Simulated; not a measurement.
# Molecular dynamics of Ge2H6ClF (part 1 of 3)

- system: Ge2H6ClF
- method: RKS B3LYP-D4/def2-SVP

It belongs to a series of runs on one base structure; here: dynamics from the highest image of the converged band.

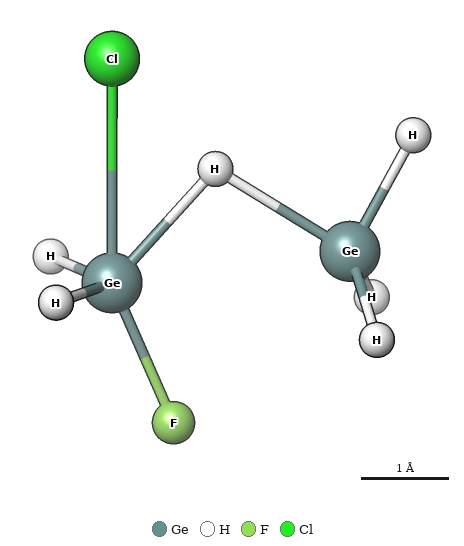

**Figure 1.** The starting structure (ball-and-stick view, seen at a tilt). Sticks mark near contacts. Bond lengths as drawn: Cl–Ge 2.63 Å, F–Ge 1.79 Å and Ge–H 1.52 to 1.83 Å.

### Summary

```json
{"quantity": "outcome", "value": "finished"}
{"quantity": "mean temperature over the second half", "value": "1313 K"}
{"quantity": "trajectory", "value": "200 steps, 100 fs"}
{"quantity": "ensemble", "value": "nve"}
{"quantity": "temperature in the input", "value": "100.0 K"}
{"quantity": "time step", "value": "0.5 fs"}
{"quantity": "potential energy (last step)", "value": "−128357.9948 eV"}
{"quantity": "mean-field energy (last step)", "value": "−128357.6572 eV"}
{"quantity": "largest force (length of the vector) (last step)", "value": "1.453 eV/Å"}
{"quantity": "hardware", "value": "4 threads of Arm Neoverse V1, 24 GiB of memory available, shared host"}
{"quantity": "wall time", "value": "9.2 min (CPU time 34 min)"}
{"quantity": "peak memory", "value": "0.37 GiB"}
```

So short a trajectory is not equilibrated.

### Input
```yaml
crystal:
  periodic: [false, false, false]
  atoms:
    - { symbol: Ge, position_ang: [-0.380255, 0.032351, 0.054898] }
    - { symbol: Ge, position_ang: [0.016919, -0.001499, 2.785505] }
    - { symbol: H, position_ang: [-1.088459, -0.112849, 3.853095] }
    - { symbol: H, position_ang: [0.949893, -1.216704, 2.814188] }
    - { symbol: H, position_ang: [0.74975, 1.341277, 2.873962] }
    - { symbol: F, position_ang: [1.387368, 0.169077, 0.293768] }
    - { symbol: H, position_ang: [-0.712655, 1.390163, -0.550219] }
    - { symbol: H, position_ang: [-0.491946, -1.329898, -0.617483] }
    - { symbol: Cl, position_ang: [-2.900947, -0.190629, 0.762696] }
    - { symbol: H, position_ang: [-1.334269, -0.081289, 1.558089] }
basis:
  gaussian: { orbitals: def2-SVP }
hamiltonian:
  xc: b3lyp
  dispersion: d4
md:
  timestep: 0.5
  n_steps: 200
  ensemble: nve
  temperature: 100.0
  initial_velocities: maxwell_boltzmann
  seed: 7180
```

Command:
```bash
dft run input.yaml --threads 4 --pin off --max-ram 5120MiB --backend cpu --events-out ev --progress --plain --runs-dir out
```

### The program's output
```
Engine: dft, aarch64-unknown-linux-gnu
Functional definition: B3LYP
  parameter a0 = 0.2
  parameter ax = 0.72
  parameter ac = 0.81
  exchange = (1 - a0 - ax)*slater_x + ax*b88_x + a0*exact_x
  correlation = (1 - ac)*vwn_rpa_c + ac*lyp_c
1321 factors; integrals over basis functions are off by at most 3.7e-4 eV
mean field evaluation 1: about -128353.0346 eV, gradient 4.2e1 eV
mean field evaluation 2: about -128346.1229 eV, gradient 7.8e1 eV
mean field evaluation 4: about -128355.7133 eV, gradient 3.0e0 eV
mean field evaluation 8: about -128355.7391 eV, gradient 3.5e-2 eV
mean field -128355.73906305 eV, -4716.9864079223 hartree, gradient 4.9e-5 eV, S^2 0.000000; 0 other end points of the search recorded, 0 dependent functions left out
the calculation of the forces begins
reference -128355.73933329 eV, -4716.9864178533 hartree; 48, 48 occupied and 78, 78 virtual orbitals, 1321 factors
md step     0: t =     0.00 fs  T =   100.0 K  F+E_penalty+E_count = -128356.11632582 eV  E_kin = 0.103408 eV  conserved = -128356.01291782 eV  (26 SCF iters)
these checks for a lower state are left out or cut short: starts, cluster_reference, orbital_swaps, neighbouring_geometries, increment
1321 factors; integrals over basis functions are off by at most 3.7e-4 eV
mean field evaluation 16: about -128355.7289 eV, gradient 5.7e-1 eV
mean field -128355.73757206 eV, -4716.9863531294 hartree, gradient 1.4e-5 eV, S^2 0.000000; 0 other end points of the search recorded, 0 dependent functions left out
the calculation of the forces begins
reference -128355.73784222 eV, -4716.9863630578 hartree; 48, 48 occupied and 78, 78 virtual orbitals, 1321 factors
md step     1: t =     0.50 fs  T =    98.5 K  F+E_penalty+E_count = -128356.11478021 eV  E_kin = 0.101883 eV  conserved = -128356.01289695 eV  (25 SCF iters)
[... from here on the SCF iterations and repeated set-up lines of each step are left out, up to the last step ...]
md step     2: t =     1.00 fs  T =    94.3 K  F+E_penalty+E_count = -128356.11037267 eV  E_kin = 0.097522 eV  conserved = -128356.01285095 eV  (25 SCF iters)
md step     3: t =     1.50 fs  T =    88.0 K  F+E_penalty+E_count = -128356.10380951 eV  E_kin = 0.091021 eV  conserved = -128356.01278855 eV  (25 SCF iters)
md step     4: t =     2.00 fs  T =    80.6 K  F+E_penalty+E_count = -128356.09606264 eV  E_kin = 0.083343 eV  conserved = -128356.01272013 eV  (25 SCF iters)
md step     5: t =     2.50 fs  T =    73.1 K  F+E_penalty+E_count = -128356.08820930 eV  E_kin = 0.075554 eV  conserved = -128356.01265517 eV  (25 SCF iters)
md step     6: t =     3.00 fs  T =    66.4 K  F+E_penalty+E_count = -128356.08127696 eV  E_kin = 0.068675 eV  conserved = -128356.01260239 eV  (25 SCF iters)
md step     7: t =     3.50 fs  T =    61.4 K  F+E_penalty+E_count = -128356.07610695 eV  E_kin = 0.063539 eV  conserved = -128356.01256754 eV  (25 SCF iters)
md step     8: t =     4.00 fs  T =    58.7 K  F+E_penalty+E_count = -128356.07325461 eV  E_kin = 0.060700 eV  conserved = -128356.01255459 eV  (25 SCF iters)
md step     9: t =     4.50 fs  T =    58.4 K  F+E_penalty+E_count = -128356.07292768 eV  E_kin = 0.060363 eV  conserved = -128356.01256476 eV  (25 SCF iters)
md step    10: t =     5.00 fs  T =    60.3 K  F+E_penalty+E_count = -128356.07496850 eV  E_kin = 0.062372 eV  conserved = -128356.01259611 eV  (25 SCF iters)
md step    11: t =     5.50 fs  T =    64.1 K  F+E_penalty+E_count = -128356.07888114 eV  E_kin = 0.066237 eV  conserved = -128356.01264434 eV  (25 SCF iters)
md step    12: t =     6.00 fs  T =    68.9 K  F+E_penalty+E_count = -128356.08390034 eV  E_kin = 0.071197 eV  conserved = -128356.01270362 eV  (25 SCF iters)
md step    13: t =     6.50 fs  T =    73.8 K  F+E_penalty+E_count = -128356.08909545 eV  E_kin = 0.076330 eV  conserved = -128356.01276501 eV  (25 SCF iters)
md step    14: t =     7.00 fs  T =    78.0 K  F+E_penalty+E_count = -128356.09350820 eV  E_kin = 0.080689 eV  conserved = -128356.01281916 eV  (25 SCF iters)
md step    15: t =     7.50 fs  T =    80.7 K  F+E_penalty+E_count = -128356.09630467 eV  E_kin = 0.083448 eV  conserved = -128356.01285640 eV  (24 SCF iters)
md step    16: t =     8.00 fs  T =    81.3 K  F+E_penalty+E_count = -128356.09692731 eV  E_kin = 0.084059 eV  conserved = -128356.01286881 eV  (25 SCF iters)
md step    17: t =     8.50 fs  T =    79.7 K  F+E_penalty+E_count = -128356.09521950 eV  E_kin = 0.082368 eV  conserved = -128356.01285147 eV  (25 SCF iters)
md step    18: t =     9.00 fs  T =    76.1 K  F+E_penalty+E_count = -128356.09149634 eV  E_kin = 0.078691 eV  conserved = -128356.01280525 eV  (25 SCF iters)
md step    19: t =     9.50 fs  T =    71.4 K  F+E_penalty+E_count = -128356.08653094 eV  E_kin = 0.073795 eV  conserved = -128356.01273621 eV  (25 SCF iters)
md step    20: t =    10.00 fs  T =    66.5 K  F+E_penalty+E_count = -128356.08144723 eV  E_kin = 0.068790 eV  conserved = -128356.01265739 eV  (27 SCF iters)
md step    21: t =    10.50 fs  T =    62.8 K  F+E_penalty+E_count = -128356.07751781 eV  E_kin = 0.064933 eV  conserved = -128356.01258519 eV  (25 SCF iters)
md step    22: t =    11.00 fs  T =    61.3 K  F+E_penalty+E_count = -128356.07590540 eV  E_kin = 0.063369 eV  conserved = -128356.01253649 eV  (25 SCF iters)
md step    23: t =    11.50 fs  T =    62.7 K  F+E_penalty+E_count = -128356.07740140 eV  E_kin = 0.064878 eV  conserved = -128356.01252386 eV  (25 SCF iters)
md step    24: t =    12.00 fs  T =    67.4 K  F+E_penalty+E_count = -128356.08222977 eV  E_kin = 0.069678 eV  conserved = -128356.01255213 eV  (25 SCF iters)
md step    25: t =    12.50 fs  T =    74.8 K  F+E_penalty+E_count = -128356.08997163 eV  E_kin = 0.077355 eV  conserved = -128356.01261701 eV  (30 SCF iters)
md step    26: t =    13.00 fs  T =    84.1 K  F+E_penalty+E_count = -128356.09963376 eV  E_kin = 0.086928 eV  conserved = -128356.01270599 eV  (30 SCF iters)
md step    27: t =    13.50 fs  T =    93.8 K  F+E_penalty+E_count = -128356.10984447 eV  E_kin = 0.097043 eV  conserved = -128356.01280115 eV  (30 SCF iters)
md step    28: t =    14.00 fs  T =   102.7 K  F+E_penalty+E_count = -128356.11912760 eV  E_kin = 0.106243 eV  conserved = -128356.01288459 eV  (30 SCF iters)
md step    29: t =    14.50 fs  T =   109.5 K  F+E_penalty+E_count = -128356.12618309 eV  E_kin = 0.113242 eV  conserved = -128356.01294112 eV  (30 SCF iters)
md step    30: t =    15.00 fs  T =   113.3 K  F+E_penalty+E_count = -128356.13011908 eV  E_kin = 0.117155 eV  conserved = -128356.01296364 eV  (30 SCF iters)
md step    31: t =    15.50 fs  T =   113.8 K  F+E_penalty+E_count = -128356.13058336 eV  E_kin = 0.117634 eV  conserved = -128356.01294984 eV  (30 SCF iters)
md step    32: t =    16.00 fs  T =   111.1 K  F+E_penalty+E_count = -128356.12779483 eV  E_kin = 0.114890 eV  conserved = -128356.01290434 eV  (30 SCF iters)
md step    33: t =    16.50 fs  T =   106.0 K  F+E_penalty+E_count = -128356.12247434 eV  E_kin = 0.109638 eV  conserved = -128356.01283616 eV  (31 SCF iters)
md step    34: t =    17.00 fs  T =    99.6 K  F+E_penalty+E_count = -128356.11570360 eV  E_kin = 0.102947 eV  conserved = -128356.01275642 eV  (31 SCF iters)
md step    35: t =    17.50 fs  T =    92.9 K  F+E_penalty+E_count = -128356.10874496 eV  E_kin = 0.096067 eV  conserved = -128356.01267802 eV  (31 SCF iters)
md step    36: t =    18.00 fs  T =    87.3 K  F+E_penalty+E_count = -128356.10284686 eV  E_kin = 0.090235 eV  conserved = -128356.01261146 eV  (25 SCF iters)
md step    37: t =    18.50 fs  T =    83.7 K  F+E_penalty+E_count = -128356.09907078 eV  E_kin = 0.086505 eV  conserved = -128356.01256530 eV  (24 SCF iters)
md step    38: t =    19.00 fs  T =    82.8 K  F+E_penalty+E_count = -128356.09815472 eV  E_kin = 0.085610 eV  conserved = -128356.01254466 eV  (24 SCF iters)
md step    39: t =    19.50 fs  T =    85.0 K  F+E_penalty+E_count = -128356.10043113 eV  E_kin = 0.087880 eV  conserved = -128356.01255109 eV  (24 SCF iters)
md step    40: t =    20.00 fs  T =    90.2 K  F+E_penalty+E_count = -128356.10580462 eV  E_kin = 0.093223 eV  conserved = -128356.01258211 eV  (27 SCF iters)
md step    41: t =    20.50 fs  T =    97.8 K  F+E_penalty+E_count = -128356.11378986 eV  E_kin = 0.101158 eV  conserved = -128356.01263195 eV  (24 SCF iters)
md step    42: t =    21.00 fs  T =   107.3 K  F+E_penalty+E_count = -128356.12360166 eV  E_kin = 0.110909 eV  conserved = -128356.01269298 eV  (24 SCF iters)
md step    43: t =    21.50 fs  T =   117.5 K  F+E_penalty+E_count = -128356.13428149 eV  E_kin = 0.121526 eV  conserved = -128356.01275568 eV  (24 SCF iters)
md step    44: t =    22.00 fs  T =   127.7 K  F+E_penalty+E_count = -128356.14484747 eV  E_kin = 0.132037 eV  conserved = -128356.01281035 eV  (24 SCF iters)
md step    45: t =    22.50 fs  T =   136.9 K  F+E_penalty+E_count = -128356.15444818 eV  E_kin = 0.141600 eV  conserved = -128356.01284864 eV  (24 SCF iters)
md step    46: t =    23.00 fs  T =   144.7 K  F+E_penalty+E_count = -128356.16249993 eV  E_kin = 0.149636 eV  conserved = -128356.01286347 eV  (24 SCF iters)
md step    47: t =    23.50 fs  T =   150.8 K  F+E_penalty+E_count = -128356.16879318 eV  E_kin = 0.155941 eV  conserved = -128356.01285238 eV  (24 SCF iters)
md step    48: t =    24.00 fs  T =   155.4 K  F+E_penalty+E_count = -128356.17353901 eV  E_kin = 0.160724 eV  conserved = -128356.01281487 eV  (24 SCF iters)
md step    49: t =    24.50 fs  T =   159.2 K  F+E_penalty+E_count = -128356.17735302 eV  E_kin = 0.164595 eV  conserved = -128356.01275828 eV  (24 SCF iters)
md step    50: t =    25.00 fs  T =   162.9 K  F+E_penalty+E_count = -128356.18114907 eV  E_kin = 0.168456 eV  conserved = -128356.01269333 eV  (25 SCF iters)
md step    51: t =    25.50 fs  T =   167.6 K  F+E_penalty+E_count = -128356.18596400 eV  E_kin = 0.173330 eV  conserved = -128356.01263415 eV  (25 SCF iters)
md step    52: t =    26.00 fs  T =   174.2 K  F+E_penalty+E_count = -128356.19273300 eV  E_kin = 0.180138 eV  conserved = -128356.01259547 eV  (25 SCF iters)
md step    53: t =    26.50 fs  T =   183.2 K  F+E_penalty+E_count = -128356.20206338 eV  E_kin = 0.189476 eV  conserved = -128356.01258780 eV  (25 SCF iters)
md step    54: t =    27.00 fs  T =   194.8 K  F+E_penalty+E_count = -128356.21406704 eV  E_kin = 0.201452 eV  conserved = -128356.01261532 eV  (25 SCF iters)
md step    55: t =    27.50 fs  T =   208.5 K  F+E_penalty+E_count = -128356.22829725 eV  E_kin = 0.215623 eV  conserved = -128356.01267436 eV  (25 SCF iters)
md step    56: t =    28.00 fs  T =   223.4 K  F+E_penalty+E_count = -128356.24381208 eV  E_kin = 0.231059 eV  conserved = -128356.01275281 eV  (31 SCF iters)
md step    57: t =    28.50 fs  T =   238.4 K  F+E_penalty+E_count = -128356.25935531 eV  E_kin = 0.246520 eV  conserved = -128356.01283495 eV  (31 SCF iters)
md step    58: t =    29.00 fs  T =   252.1 K  F+E_penalty+E_count = -128356.27360293 eV  E_kin = 0.260698 eV  conserved = -128356.01290453 eV  (31 SCF iters)
md step    59: t =    29.50 fs  T =   263.5 K  F+E_penalty+E_count = -128356.28541792 eV  E_kin = 0.272469 eV  conserved = -128356.01294889 eV  (31 SCF iters)
md step    60: t =    30.00 fs  T =   271.8 K  F+E_penalty+E_count = -128356.29405378 eV  E_kin = 0.281093 eV  conserved = -128356.01296101 eV  (31 SCF iters)
md step    61: t =    30.50 fs  T =   276.9 K  F+E_penalty+E_count = -128356.29927047 eV  E_kin = 0.286330 eV  conserved = -128356.01294019 eV  (27 SCF iters, 3 dispersion substeps)
md step    62: t =    31.00 fs  T =   279.0 K  F+E_penalty+E_count = -128356.30135143 eV  E_kin = 0.288460 eV  conserved = -128356.01289123 eV  (31 SCF iters, 3 dispersion substeps)
md step    63: t =    31.50 fs  T =   278.7 K  F+E_penalty+E_count = -128356.30103302 eV  E_kin = 0.288211 eV  conserved = -128356.01282243 eV  (31 SCF iters, 3 dispersion substeps)
md step    64: t =    32.00 fs  T =   277.2 K  F+E_penalty+E_count = -128356.29937331 eV  E_kin = 0.286629 eV  conserved = -128356.01274407 eV  (25 SCF iters, 3 dispersion substeps)
md step    65: t =    32.50 fs  T =   275.5 K  F+E_penalty+E_count = -128356.29758984 eV  E_kin = 0.284923 eV  conserved = -128356.01266680 eV  (25 SCF iters, 3 dispersion substeps)
md step    66: t =    33.00 fs  T =   274.9 K  F+E_penalty+E_count = -128356.29689427 eV  E_kin = 0.284294 eV  conserved = -128356.01260008 eV  (25 SCF iters, 3 dispersion substeps)
md step    67: t =    33.50 fs  T =   276.4 K  F+E_penalty+E_count = -128356.29834480 eV  E_kin = 0.285795 eV  conserved = -128356.01255013 eV  (25 SCF iters, 3 dispersion substeps)
md step    68: t =    34.00 fs  T =   280.6 K  F+E_penalty+E_count = -128356.30273428 eV  E_kin = 0.290213 eV  conserved = -128356.01252168 eV  (26 SCF iters, 3 dispersion substeps)
md step    69: t =    34.50 fs  T =   288.2 K  F+E_penalty+E_count = -128356.31051456 eV  E_kin = 0.297998 eV  conserved = -128356.01251678 eV  (26 SCF iters, 3 dispersion substeps)
md step    70: t =    35.00 fs  T =   299.0 K  F+E_penalty+E_count = -128356.32176378 eV  E_kin = 0.309229 eV  conserved = -128356.01253491 eV  (26 SCF iters, 3 dispersion substeps)
md step    71: t =    35.50 fs  T =   313.0 K  F+E_penalty+E_count = -128356.33619435 eV  E_kin = 0.323621 eV  conserved = -128356.01257309 eV  (25 SCF iters, 3 dispersion substeps)
md step    72: t =    36.00 fs  T =   329.3 K  F+E_penalty+E_count = -128356.35319953 eV  E_kin = 0.340573 eV  conserved = -128356.01262643 eV  (25 SCF iters, 3 dispersion substeps)
md step    73: t =    36.50 fs  T =   347.4 K  F+E_penalty+E_count = -128356.37193399 eV  E_kin = 0.359246 eV  conserved = -128356.01268826 eV  (25 SCF iters, 3 dispersion substeps)
md step    74: t =    37.00 fs  T =   366.2 K  F+E_penalty+E_count = -128356.39142394 eV  E_kin = 0.378673 eV  conserved = -128356.01275082 eV  (25 SCF iters, 3 dispersion substeps)
md step    75: t =    37.50 fs  T =   384.8 K  F+E_penalty+E_count = -128356.41069644 eV  E_kin = 0.397892 eV  conserved = -128356.01280458 eV  (25 SCF iters, 3 dispersion substeps)
md step    76: t =    38.00 fs  T =   402.4 K  F+E_penalty+E_count = -128356.42892098 eV  E_kin = 0.416079 eV  conserved = -128356.01284192 eV  (25 SCF iters, 3 dispersion substeps)
md step    77: t =    38.50 fs  T =   418.4 K  F+E_penalty+E_count = -128356.44553656 eV  E_kin = 0.432680 eV  conserved = -128356.01285651 eV  (31 SCF iters, 3 dispersion substeps)
md step    78: t =    39.00 fs  T =   432.8 K  F+E_penalty+E_count = -128356.46034817 eV  E_kin = 0.447503 eV  conserved = -128356.01284550 eV  (31 SCF iters, 3 dispersion substeps)
md step    79: t =    39.50 fs  T =   445.6 K  F+E_penalty+E_count = -128356.47356557 eV  E_kin = 0.460754 eV  conserved = -128356.01281138 eV  (31 SCF iters, 3 dispersion substeps)
md step    80: t =    40.00 fs  T =   457.4 K  F+E_penalty+E_count = -128356.48576274 eV  E_kin = 0.473002 eV  conserved = -128356.01276083 eV  (31 SCF iters, 3 dispersion substeps)
md step    81: t =    40.50 fs  T =   469.1 K  F+E_penalty+E_count = -128356.49775923 eV  E_kin = 0.485053 eV  conserved = -128356.01270652 eV  (27 SCF iters, 3 dispersion substeps)
md step    82: t =    41.00 fs  T =   481.4 K  F+E_penalty+E_count = -128356.51042954 eV  E_kin = 0.497768 eV  conserved = -128356.01266182 eV  (30 SCF iters, 3 dispersion substeps)
md step    83: t =    41.50 fs  T =   495.0 K  F+E_penalty+E_count = -128356.52448898 eV  E_kin = 0.511850 eV  conserved = -128356.01263927 eV  (30 SCF iters, 3 dispersion substeps)
md step    84: t =    42.00 fs  T =   510.3 K  F+E_penalty+E_count = -128356.54030218 eV  E_kin = 0.527656 eV  conserved = -128356.01264615 eV  (30 SCF iters, 3 dispersion substeps)
md step    85: t =    42.50 fs  T =   527.1 K  F+E_penalty+E_count = -128356.55777088 eV  E_kin = 0.545089 eV  conserved = -128356.01268192 eV  (29 SCF iters, 3 dispersion substeps)
md step    86: t =    43.00 fs  T =   545.0 K  F+E_penalty+E_count = -128356.57633604 eV  E_kin = 0.563596 eV  conserved = -128356.01273993 eV  (29 SCF iters, 3 dispersion substeps)
md step    87: t =    43.50 fs  T =   563.1 K  F+E_penalty+E_count = -128356.59509001 eV  E_kin = 0.582283 eV  conserved = -128356.01280732 eV  (30 SCF iters, 3 dispersion substeps)
md step    88: t =    44.00 fs  T =   580.3 K  F+E_penalty+E_count = -128356.61297412 eV  E_kin = 0.600105 eV  conserved = -128356.01286893 eV  (30 SCF iters, 3 dispersion substeps)
md step    89: t =    44.50 fs  T =   595.8 K  F+E_penalty+E_count = -128356.62900784 eV  E_kin = 0.616095 eV  conserved = -128356.01291239 eV  (30 SCF iters, 3 dispersion substeps)
md step    90: t =    45.00 fs  T =   608.8 K  F+E_penalty+E_count = -128356.64248942 eV  E_kin = 0.629560 eV  conserved = -128356.01292917 eV  (30 SCF iters, 3 dispersion substeps)
md step    91: t =    45.50 fs  T =   619.1 K  F+E_penalty+E_count = -128356.65313146 eV  E_kin = 0.640215 eV  conserved = -128356.01291667 eV  (30 SCF iters, 3 dispersion substeps)
md step    92: t =    46.00 fs  T =   626.9 K  F+E_penalty+E_count = -128356.66110726 eV  E_kin = 0.648230 eV  conserved = -128356.01287761 eV  (30 SCF iters, 3 dispersion substeps)
md step    93: t =    46.50 fs  T =   632.6 K  F+E_penalty+E_count = -128356.66701213 eV  E_kin = 0.654193 eV  conserved = -128356.01281889 eV  (30 SCF iters, 3 dispersion substeps)
md step    94: t =    47.00 fs  T =   637.3 K  F+E_penalty+E_count = -128356.67175804 eV  E_kin = 0.659008 eV  conserved = -128356.01274958 eV  (30 SCF iters, 3 dispersion substeps)
md step    95: t =    47.50 fs  T =   641.9 K  F+E_penalty+E_count = -128356.67643015 eV  E_kin = 0.663750 eV  conserved = -128356.01267985 eV  (30 SCF iters, 3 dispersion substeps)
md step    96: t =    48.00 fs  T =   647.4 K  F+E_penalty+E_count = -128356.68213035 eV  E_kin = 0.669512 eV  conserved = -128356.01261836 eV  (30 SCF iters, 3 dispersion substeps)
md step    97: t =    48.50 fs  T =   654.9 K  F+E_penalty+E_count = -128356.68983485 eV  E_kin = 0.677263 eV  conserved = -128356.01257230 eV  (30 SCF iters, 3 dispersion substeps)
md step    98: t =    49.00 fs  T =   665.1 K  F+E_penalty+E_count = -128356.70027831 eV  E_kin = 0.687732 eV  conserved = -128356.01254658 eV  (30 SCF iters, 3 dispersion substeps)
md step    99: t =    49.50 fs  T =   678.2 K  F+E_penalty+E_count = -128356.71387507 eV  E_kin = 0.701331 eV  conserved = -128356.01254365 eV  (25 SCF iters, 3 dispersion substeps)
md step   100: t =    50.00 fs  T =   694.5 K  F+E_penalty+E_count = -128356.73067989 eV  E_kin = 0.718117 eV  conserved = -128356.01256303 eV  (28 SCF iters, 3 dispersion substeps)
md step   101: t =    50.50 fs  T =   713.5 K  F+E_penalty+E_count = -128356.75039002 eV  E_kin = 0.737787 eV  conserved = -128356.01260261 eV  (30 SCF iters, 3 dispersion substeps)
md step   102: t =    51.00 fs  T =   734.7 K  F+E_penalty+E_count = -128356.77238214 eV  E_kin = 0.759724 eV  conserved = -128356.01265795 eV  (30 SCF iters, 3 dispersion substeps)
```
